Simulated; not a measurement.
# The crystal structure of BeTe

BeTe (space group C2/m, No. 12), a = 20.660 Å, b = 3.979 Å, c = 6.607 Å and β = 91.8°. Cell and atoms were relaxed with PBEsol.

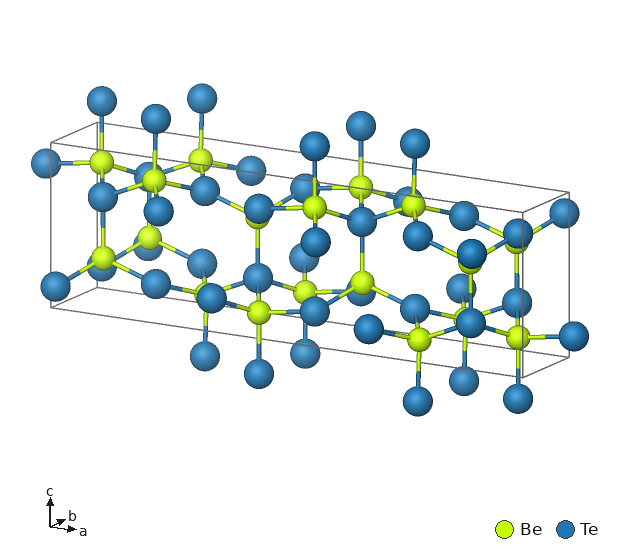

The frame is the conventional cell. Atoms beyond the cell are drawn where they complete the neighbours of those inside.

## Read from the plot

1. By how many Te atoms is Be surrounded, and in which shape?
2. And seen from Te: to which atoms is it bound?
3. Which formula do these two numbers give?

## Answers

1. Four Te, at the corners of a tetrahedron, 2.41–2.48 Å away.
2. To four Be.
3. Each Be has 4 bonds to Te and each Te has 4 to Be, so there is 4/4 = 1 Te for each Be: BeTe.

The structure was constructed for the calculation and doesn't come from an experiment.

The run (cell relaxation, PBEsol, BeTe, 12 atoms, k-mesh 6×4×6, cutoff 420 eV) took 3.8 min on 4 threads of Arm Neoverse V1, shared host.
